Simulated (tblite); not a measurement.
# C2H7BClFSi (SMILES C[SiH](Cl)CBF): a chain of runs

Wanted: a geometry optimisation (GFN2-xTB), then a geometry optimisation, then a geometry optimisation, then a structure relaxation, then a structure relaxation, then a structure relaxation of C2H7BClFSi. The setting varied is the optimiser. 

Program for the calculation: tblite 0.8.0.

2 further runs of the same task are left out: 2 set aside as unsound or not needed.

## (1) The molecule

The species is C2H7BClFSi (13 atoms), meant as a singlet with charge 0. SMILES: `C[SiH](Cl)CBF`. The shape comes from a force field and isn't a relaxed structure. This is one conformer, not always the lowest. The run starts from this shape.

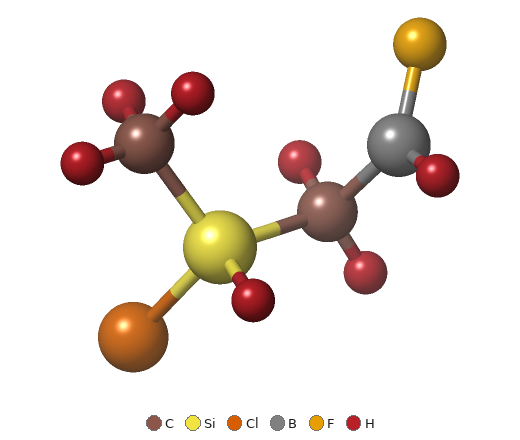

Viewed from a chosen angle; carbon brown, silicon yellow, chlorine orange, boron grey, fluorine amber, hydrogen red.

## (2) A structure relaxation at GFN2-xTB (run 1)

File calc.py:

```python
import json
import numpy as np
from ase import Atom, Atoms
from tblite.ase import TBLite
from ase.units import Hartree
from ase.units import Debye
from ase.optimize import BFGS

mol = Atoms([
    Atom("C", (-0.193100, -0.713100, 1.675400)),
    Atom("Si", (0.824100, -0.628000, 0.131800)),
    Atom("Cl", (1.398900, -2.571500, -0.353600)),
    Atom("C", (-0.062400, 0.095400, -1.306700)),
    Atom("B", (-0.507000, 1.593300, -1.030800)),
    Atom("F", (-1.893900, 2.023200, -0.951100)),
    Atom("H", (-0.519200, 0.366200, 1.936900)),
    Atom("H", (-1.106500, -1.263600, 1.459200)),
    Atom("H", (0.335900, -1.097300, 2.543900)),
    Atom("H", (2.018800, 0.203700, 0.410300)),
    Atom("H", (-1.073000, -0.507800, -1.428600)),
    Atom("H", (0.501100, 0.037900, -2.205600)),
    Atom("H", (0.296500, 2.426900, -0.866400)),
])
start = mol.get_positions()

mol.calc = TBLite(method="GFN2-xTB", multiplicity=1, verbosity=0)
opt = BFGS(mol, trajectory="opt.traj", logfile="-")
done = opt.run(fmax=0.05, steps=300)
print("converged:", done, "after", opt.nsteps, "steps")
print(f"E: {mol.get_potential_energy() / Hartree:.6f} Eh")
print(f"Dipole: {np.linalg.norm(mol.get_dipole_moment()) / Debye:.4f} D")
for a, q in zip(mol, mol.get_charges()):
    print(f"{a.symbol}{a.index + 1} {q:+.4f}")
print("Final positions (angstrom):")
for a in mol:
    print(f"{a.symbol:<2} {a.x:12.6f} {a.y:12.6f} {a.z:12.6f}")
print(f"largest displacement {np.linalg.norm(mol.positions - start, axis=1).max():.4f} angstrom")
json.dump(dict(energy=mol.get_potential_energy(), forces=mol.get_forces().tolist(), dipole=mol.get_dipole_moment().tolist(), charges=mol.get_charges().tolist(),
               symbols=mol.get_chemical_symbols(), start=start.tolist(), final=mol.positions.tolist(), success=bool(done)), open("results.json", "w"))
```

Command:

```bash
$ python calc.py
```

The log of the run:

```text
Step     Time          Energy          fmax
BFGS:    0 hh:mm:ss     -548.530522        3.937468
BFGS:    1 hh:mm:ss     -549.033974        1.949368
BFGS:    2 hh:mm:ss     -549.118795        1.199211
BFGS:    3 hh:mm:ss     -549.144034        0.389958
BFGS:    4 hh:mm:ss     -549.164655        0.298315
BFGS:    5 hh:mm:ss     -549.173967        0.301047
BFGS:    6 hh:mm:ss     -549.180516        0.191509
BFGS:    7 hh:mm:ss     -549.184471        0.152437
BFGS:    8 hh:mm:ss     -549.187827        0.189302
BFGS:    9 hh:mm:ss     -549.190487        0.188988
BFGS:   10 hh:mm:ss     -549.192617        0.149622
BFGS:   11 hh:mm:ss     -549.194646        0.131255
BFGS:   12 hh:mm:ss     -549.196670        0.123320
BFGS:   13 hh:mm:ss     -549.198491        0.116339
BFGS:   14 hh:mm:ss     -549.199799        0.098790
BFGS:   15 hh:mm:ss     -549.200603        0.081057
BFGS:   16 hh:mm:ss     -549.201271        0.068905
BFGS:   17 hh:mm:ss     -549.202088        0.081493
BFGS:   18 hh:mm:ss     -549.203171        0.106271
BFGS:   19 hh:mm:ss     -549.204633        0.122668
BFGS:   20 hh:mm:ss     -549.206504        0.119081
BFGS:   21 hh:mm:ss     -549.208756        0.130950
BFGS:   22 hh:mm:ss     -549.211278        0.142766
BFGS:   23 hh:mm:ss     -549.214106        0.130330
BFGS:   24 hh:mm:ss     -549.217363        0.177820
BFGS:   25 hh:mm:ss     -549.220492        0.163652
BFGS:   26 hh:mm:ss     -549.222637        0.101951
BFGS:   27 hh:mm:ss     -549.223988        0.092092
BFGS:   28 hh:mm:ss     -549.225074        0.107598
BFGS:   29 hh:mm:ss     -549.225632        0.188716
BFGS:   30 hh:mm:ss     -549.227042        0.139039
BFGS:   31 hh:mm:ss     -549.227765        0.078500
BFGS:   32 hh:mm:ss     -549.228262        0.044484
converged: True after 32 steps
E: -20.183767 Eh
Dipole: 1.0067 D
C1 -0.2058
Si2 +0.5219
Cl3 -0.2465
C4 -0.2467
B5 +0.3634
F6 -0.2705
H7 +0.0421
H8 +0.0574
H9 +0.0450
H10 -0.0599
H11 +0.0548
H12 +0.0402
H13 -0.0955
Final positions (angstrom):
C     -0.252559    -0.682038     1.720753
Si     0.819076    -0.622284     0.153449
Cl     1.305524    -2.522990    -0.371985
C     -0.083037     0.147351    -1.352941
B     -0.526727     1.612086    -1.078260
F     -1.734287     1.849157    -0.596306
H     -0.568032     0.315120     2.012993
H     -1.148260    -1.283718     1.581937
H      0.297225    -1.113688     2.553820
H      2.069158     0.106822     0.401938
H     -0.935986    -0.487668    -1.591942
H      0.617643     0.093936    -2.184477
H      0.160461     2.553215    -1.234279
largest displacement 0.4262 angstrom
```

Run time: 1.6 s. Hardware: 1 thread of Intel Xeon at 2.70GHz, shared host.

Steps, from the record of the run:

```csv
step,energy from the first frame kept (eV),largest force (eV/Å)
0,0.0000,3.9375
2,-0.5883,1.1992
4,-0.6341,0.2983
6,-0.6500,0.1915
8,-0.6573,0.1893
10,-0.6621,0.1496
12,-0.6661,0.1233
14,-0.6693,0.0988
16,-0.6707,0.0689
18,-0.6726,0.1063
20,-0.6760,0.1191
22,-0.6808,0.1428
24,-0.6868,0.1778
26,-0.6921,0.1020
28,-0.6946,0.1076
30,-0.6965,0.1390
32,-0.6977,0.0445
```

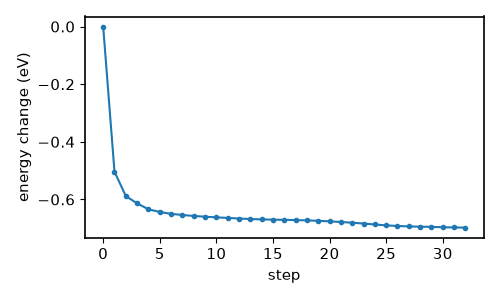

Energy along the run.

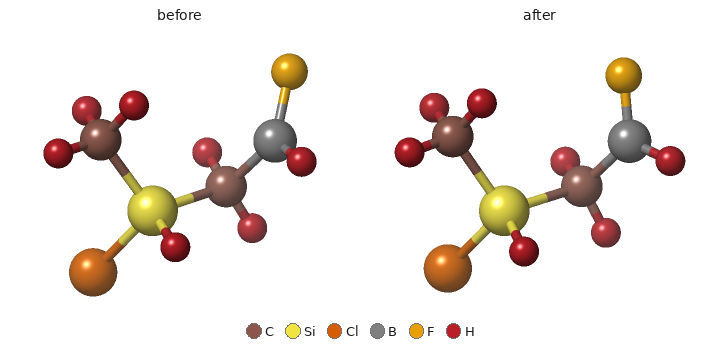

Before and after, at one scale.

After the run. Bond lengths: C1–Si2 1.900 Å, Si2–Cl3 2.031 Å, Si2–C4 1.917 Å, C4–B5 1.555 Å, B5–F6 1.322 Å, C1–H7 1.086 Å, C1–H8 1.088 Å, C1–H9 1.087 Å, Si2–H10 1.468 Å, C4–H11 1.090 Å, C4–H12 1.089 Å, B5–H13 1.176 Å. Some angles: C1–Si2–Cl3 108.6°, C1–Si2–C4 113.3°, Cl3–Si2–C4 106.6°, Si2–C4–B5 111.9°, C4–B5–F6 119.6°, C1–Si2–H10 110.9°, Cl3–Si2–H10 107.7°, C4–Si2–H10 109.5°, Si2–C1–H7 110.9°, Si2–C1–H8 112.1°.

## (3) A geometry optimisation at GFN2-xTB (run 2)

File script.py:

```python
import json
import numpy as np
from ase import Atom, Atoms
from tblite.ase import TBLite
from ase.units import kcal, mol as mol_
from ase.units import Debye
from ase.optimize import LBFGS

system = Atoms([
    Atom("C", (-0.193100, -0.713100, 1.675400)),
    Atom("Si", (0.824100, -0.628000, 0.131800)),
    Atom("Cl", (1.398900, -2.571500, -0.353600)),
    Atom("C", (-0.062400, 0.095400, -1.306700)),
    Atom("B", (-0.507000, 1.593300, -1.030800)),
    Atom("F", (-1.893900, 2.023200, -0.951100)),
    Atom("H", (-0.519200, 0.366200, 1.936900)),
    Atom("H", (-1.106500, -1.263600, 1.459200)),
    Atom("H", (0.335900, -1.097300, 2.543900)),
    Atom("H", (2.018800, 0.203700, 0.410300)),
    Atom("H", (-1.073000, -0.507800, -1.428600)),
    Atom("H", (0.501100, 0.037900, -2.205600)),
    Atom("H", (0.296500, 2.426900, -0.866400)),
])
start = system.get_positions()

system.calc = TBLite(method="GFN2-xTB", multiplicity=1, verbosity=0)
opt = LBFGS(system, trajectory="opt.traj", logfile="-")
done = opt.run(fmax=0.05, steps=300)
print("converged:", done, "after", opt.nsteps, "steps")
print(f"E: {system.get_potential_energy() / (kcal / mol_):.6f} kcal/mol")
print(f"Dipole: {np.linalg.norm(system.get_dipole_moment()) / Debye:.4f} D")
print("Charges:", np.round(system.get_charges(), 4))
print("Final positions (angstrom):")
for a in system:
    print(f"{a.symbol:<2} {a.x:12.6f} {a.y:12.6f} {a.z:12.6f}")
print(f"largest displacement {np.linalg.norm(system.positions - start, axis=1).max():.4f} angstrom")
json.dump(dict(energy=system.get_potential_energy(), forces=system.get_forces().tolist(), dipole=system.get_dipole_moment().tolist(), charges=system.get_charges().tolist(),
               symbols=system.get_chemical_symbols(), start=start.tolist(), final=system.positions.tolist(), success=bool(done)), open("results.json", "w"))
```

Command:

```bash
$ python script.py
```

The log of the run:

```text
Step     Time          Energy          fmax
LBFGS:    0 hh:mm:ss     -548.530522        3.937468
LBFGS:    1 hh:mm:ss     -549.033974        1.949368
LBFGS:    2 hh:mm:ss     -549.118795        1.199211
LBFGS:    3 hh:mm:ss     -549.144034        0.389958
LBFGS:    4 hh:mm:ss     -549.164655        0.298315
LBFGS:    5 hh:mm:ss     -549.173967        0.301047
LBFGS:    6 hh:mm:ss     -549.180516        0.191509
LBFGS:    7 hh:mm:ss     -549.184471        0.152437
LBFGS:    8 hh:mm:ss     -549.187827        0.189302
LBFGS:    9 hh:mm:ss     -549.190487        0.188988
LBFGS:   10 hh:mm:ss     -549.192617        0.149622
LBFGS:   11 hh:mm:ss     -549.194646        0.131255
LBFGS:   12 hh:mm:ss     -549.196670        0.123320
LBFGS:   13 hh:mm:ss     -549.198491        0.116339
LBFGS:   14 hh:mm:ss     -549.199799        0.098790
LBFGS:   15 hh:mm:ss     -549.200603        0.081057
LBFGS:   16 hh:mm:ss     -549.201271        0.068905
LBFGS:   17 hh:mm:ss     -549.202088        0.081493
LBFGS:   18 hh:mm:ss     -549.203171        0.106271
LBFGS:   19 hh:mm:ss     -549.204633        0.122668
LBFGS:   20 hh:mm:ss     -549.206504        0.119081
LBFGS:   21 hh:mm:ss     -549.208756        0.130950
LBFGS:   22 hh:mm:ss     -549.211278        0.142766
LBFGS:   23 hh:mm:ss     -549.214106        0.130330
LBFGS:   24 hh:mm:ss     -549.217363        0.177820
LBFGS:   25 hh:mm:ss     -549.220492        0.163652
LBFGS:   26 hh:mm:ss     -549.222637        0.101951
LBFGS:   27 hh:mm:ss     -549.223988        0.092092
LBFGS:   28 hh:mm:ss     -549.225074        0.107598
LBFGS:   29 hh:mm:ss     -549.225632        0.188716
LBFGS:   30 hh:mm:ss     -549.227042        0.139039
LBFGS:   31 hh:mm:ss     -549.227765        0.078500
LBFGS:   32 hh:mm:ss     -549.228262        0.044484
converged: True after 32 steps
E: -12665.504716 kcal/mol
Dipole: 1.0067 D
Charges: [-0.2058  0.5219 -0.2465 -0.2467  0.3634 -0.2705  0.0421  0.0574  0.045
 -0.0599  0.0548  0.0402 -0.0955]
Final positions (angstrom):
C     -0.252559    -0.682038     1.720753
Si     0.819076    -0.622284     0.153449
Cl     1.305524    -2.522990    -0.371985
C     -0.083037     0.147351    -1.352941
B     -0.526727     1.612086    -1.078260
F     -1.734287     1.849157    -0.596306
H     -0.568032     0.315120     2.012993
H     -1.148260    -1.283718     1.581937
H      0.297225    -1.113688     2.553820
H      2.069158     0.106822     0.401938
H     -0.935986    -0.487668    -1.591942
H      0.617643     0.093936    -2.184477
H      0.160461     2.553215    -1.234279
largest displacement 0.4262 angstrom
```

Wall time 1.6 s (1 thread of Intel Xeon at 2.70GHz, shared host).

Step by step:

```csv
step,energy from the first frame kept (eV),largest force (eV/Å)
0,0.0000,3.9375
2,-0.5883,1.1992
4,-0.6341,0.2983
6,-0.6500,0.1915
8,-0.6573,0.1893
10,-0.6621,0.1496
12,-0.6661,0.1233
14,-0.6693,0.0988
16,-0.6707,0.0689
18,-0.6726,0.1063
20,-0.6760,0.1191
22,-0.6808,0.1428
24,-0.6868,0.1778
26,-0.6921,0.1020
28,-0.6946,0.1076
30,-0.6965,0.1390
32,-0.6977,0.0445
```

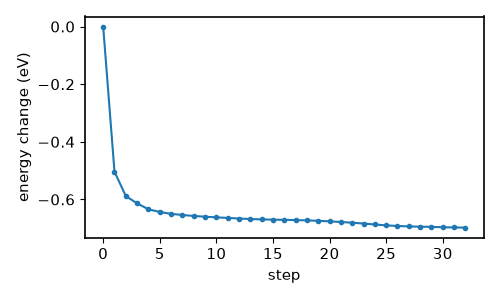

Energy along the run.

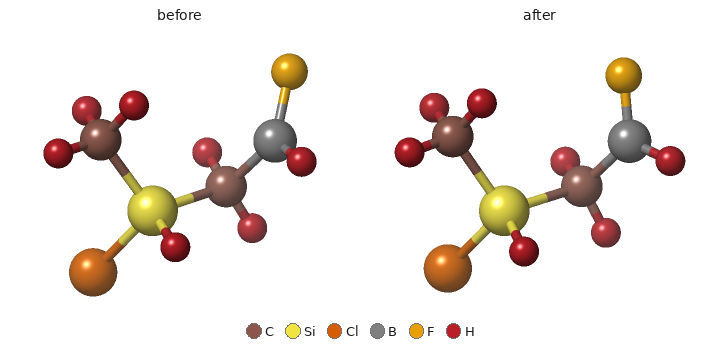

Before and after, at one scale.

After the run. Bond lengths: C1–Si2 1.900 Å, Si2–Cl3 2.031 Å, Si2–C4 1.917 Å, C4–B5 1.555 Å, B5–F6 1.322 Å, C1–H7 1.086 Å, C1–H8 1.088 Å, C1–H9 1.087 Å, Si2–H10 1.468 Å, C4–H11 1.090 Å, C4–H12 1.089 Å, B5–H13 1.176 Å. Some angles: C1–Si2–Cl3 108.6°, C1–Si2–C4 113.3°, Cl3–Si2–C4 106.6°, Si2–C4–B5 111.9°, C4–B5–F6 119.6°, C1–Si2–H10 110.9°, Cl3–Si2–H10 107.7°, C4–Si2–H10 109.5°, Si2–C1–H7 110.9°, Si2–C1–H8 112.1°.

Runs 3 to 4 aren't shown in full; the table further down has their settings and results.

## (4) A structure relaxation at GFN2-xTB (run 5)

File job.py:

```python
import json
import numpy as np
from ase import Atoms
from tblite.ase import TBLite
from ase.units import kcal, mol as mol_
from ase.units import Debye
from ase.optimize import FIRE2

mol = Atoms(
    symbols=["C", "Si", "Cl", "C", "B", "F", "H", "H", "H", "H", "H", "H", "H"],
    positions=[
        [-0.193100, -0.713100, 1.675400],
        [0.824100, -0.628000, 0.131800],
        [1.398900, -2.571500, -0.353600],
        [-0.062400, 0.095400, -1.306700],
        [-0.507000, 1.593300, -1.030800],
        [-1.893900, 2.023200, -0.951100],
        [-0.519200, 0.366200, 1.936900],
        [-1.106500, -1.263600, 1.459200],
        [0.335900, -1.097300, 2.543900],
        [2.018800, 0.203700, 0.410300],
        [-1.073000, -0.507800, -1.428600],
        [0.501100, 0.037900, -2.205600],
        [0.296500, 2.426900, -0.866400],
    ],
)
start = mol.get_positions()

mol.calc = TBLite(method="GFN2-xTB", charge=0, verbosity=0)
opt = FIRE2(mol, trajectory="opt.traj", logfile="-")
done = opt.run(fmax=0.05, steps=300)
print("converged:", done, "after", opt.nsteps, "steps")
print(f"Energy: {mol.get_potential_energy() / (kcal / mol_):.6f} kcal/mol")
print(f"Dipole: {np.linalg.norm(mol.get_dipole_moment()) / Debye:.4f} D")
print("Charges:", np.round(mol.get_charges(), 4))
print("Final positions (angstrom):")
for a in mol:
    print(f"{a.symbol:<2} {a.x:12.6f} {a.y:12.6f} {a.z:12.6f}")
print(f"largest displacement {np.linalg.norm(mol.positions - start, axis=1).max():.4f} angstrom")
json.dump(dict(energy=mol.get_potential_energy(), forces=mol.get_forces().tolist(), dipole=mol.get_dipole_moment().tolist(), charges=mol.get_charges().tolist(),
               symbols=mol.get_chemical_symbols(), start=start.tolist(), final=mol.positions.tolist(), success=bool(done)), open("results.json", "w"))
```

Command:

```bash
$ python job.py
```

The log of the run:

```text
Step     Time          Energy          fmax
FIRE2:    0 hh:mm:ss     -548.530522        3.937468
FIRE2:    1 hh:mm:ss     -548.933414        2.503658
FIRE2:    2 hh:mm:ss     -549.071734        1.438995
FIRE2:    3 hh:mm:ss     -549.112195        0.733546
FIRE2:    4 hh:mm:ss     -549.123376        0.607428
FIRE2:    5 hh:mm:ss     -549.135485        0.438995
FIRE2:    6 hh:mm:ss     -549.146350        0.370617
FIRE2:    7 hh:mm:ss     -549.155907        0.357244
FIRE2:    8 hh:mm:ss     -549.164574        0.302986
FIRE2:    9 hh:mm:ss     -549.171702        0.211913
FIRE2:   10 hh:mm:ss     -549.176740        0.184353
FIRE2:   11 hh:mm:ss     -549.180708        0.171966
FIRE2:   12 hh:mm:ss     -549.184187        0.151165
FIRE2:   13 hh:mm:ss     -549.186867        0.127619
FIRE2:   14 hh:mm:ss     -549.189099        0.109677
FIRE2:   15 hh:mm:ss     -549.191065        0.091849
FIRE2:   16 hh:mm:ss     -549.192721        0.104881
FIRE2:   17 hh:mm:ss     -549.194317        0.084853
FIRE2:   18 hh:mm:ss     -549.195796        0.069653
FIRE2:   19 hh:mm:ss     -549.197097        0.065424
FIRE2:   20 hh:mm:ss     -549.198232        0.063090
FIRE2:   21 hh:mm:ss     -549.199183        0.062857
FIRE2:   22 hh:mm:ss     -549.200044        0.065658
FIRE2:   23 hh:mm:ss     -549.200866        0.066441
FIRE2:   24 hh:mm:ss     -549.201769        0.065676
FIRE2:   25 hh:mm:ss     -549.202734        0.062865
FIRE2:   26 hh:mm:ss     -549.203789        0.058697
FIRE2:   27 hh:mm:ss     -549.204958        0.053942
FIRE2:   28 hh:mm:ss     -549.206238        0.053841
FIRE2:   29 hh:mm:ss     -549.207647        0.054678
FIRE2:   30 hh:mm:ss     -549.209185        0.054405
FIRE2:   31 hh:mm:ss     -549.210746        0.063625
FIRE2:   32 hh:mm:ss     -549.212252        0.104881
FIRE2:   33 hh:mm:ss     -549.213843        0.086922
FIRE2:   34 hh:mm:ss     -549.215301        0.113983
FIRE2:   35 hh:mm:ss     -549.216582        0.182287
FIRE2:   36 hh:mm:ss     -549.217764        0.225083
FIRE2:   37 hh:mm:ss     -549.218007        0.065610
FIRE2:   38 hh:mm:ss     -549.218083        0.062115
FIRE2:   39 hh:mm:ss     -549.218094        0.050710
FIRE2:   40 hh:mm:ss     -549.218112        0.049421
converged: True after 40 steps
Energy: -12665.270636 kcal/mol
Dipole: 1.0183 D
Charges: [-0.2069  0.5194 -0.2439 -0.2478  0.3641 -0.2672  0.0402  0.0566  0.0452
 -0.0584  0.0522  0.044  -0.0976]
Final positions (angstrom):
C     -0.239103    -0.675798     1.704720
Si     0.839896    -0.621179     0.144841
Cl     1.370859    -2.510883    -0.365395
C     -0.120134     0.128157    -1.332346
B     -0.522874     1.606814    -1.057531
F     -1.777752     1.904558    -0.778376
H     -0.556686     0.322174     1.991554
H     -1.134286    -1.273410     1.549653
H      0.298047    -1.108164     2.544490
H      2.077709     0.127575     0.383166
H     -0.990817    -0.496910    -1.532722
H      0.539960     0.057862    -2.195757
H      0.235379     2.504503    -1.041596
largest displacement 0.2396 angstrom
```

It took 0.99 s on 1 thread of Intel Xeon at 2.70GHz, shared host.

Steps, from the record of the run:

```csv
step,energy from the first frame kept (eV),largest force (eV/Å)
0,0.0000,3.9375
2,-0.5412,1.4390
4,-0.5929,0.6074
6,-0.6158,0.3706
8,-0.6341,0.3030
10,-0.6462,0.1844
12,-0.6537,0.1512
14,-0.6586,0.1097
16,-0.6622,0.1049
18,-0.6653,0.0697
20,-0.6677,0.0631
22,-0.6695,0.0657
24,-0.6712,0.0657
26,-0.6733,0.0587
28,-0.6757,0.0538
30,-0.6787,0.0544
32,-0.6817,0.1049
34,-0.6848,0.1140
36,-0.6872,0.2251
38,-0.6876,0.0621
40,-0.6876,0.0494
```

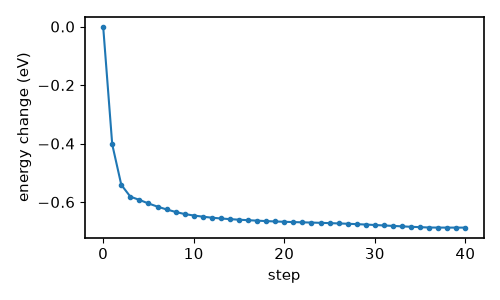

Energy along the run.

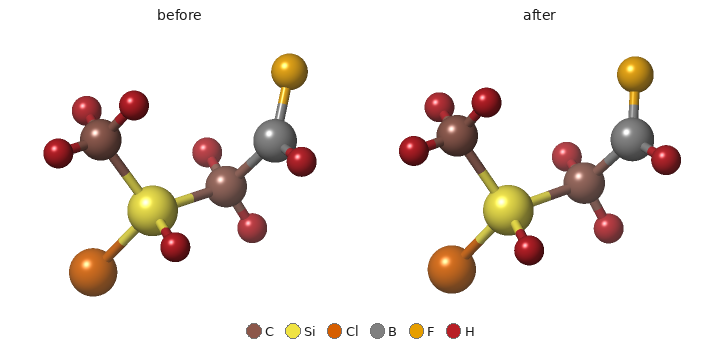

Before and after, at one scale.

After the run. Bond lengths: C1–Si2 1.897 Å, Si2–Cl3 2.028 Å, Si2–C4 1.914 Å, C4–B5 1.557 Å, B5–F6 1.320 Å, C1–H7 1.086 Å, C1–H8 1.087 Å, C1–H9 1.087 Å, Si2–H10 1.466 Å, C4–H11 1.090 Å, C4–H12 1.089 Å, B5–H13 1.175 Å. Some angles: C1–Si2–Cl3 109.2°, C1–Si2–C4 111.1°, Cl3–Si2–C4 107.6°, Si2–C4–B5 111.4°, C4–B5–F6 119.8°, C1–Si2–H10 111.2°, Cl3–Si2–H10 107.2°, C4–Si2–H10 110.4°, Si2–C1–H7 110.9°, Si2–C1–H8 111.5°.

(Continued in part 2 of 2.)
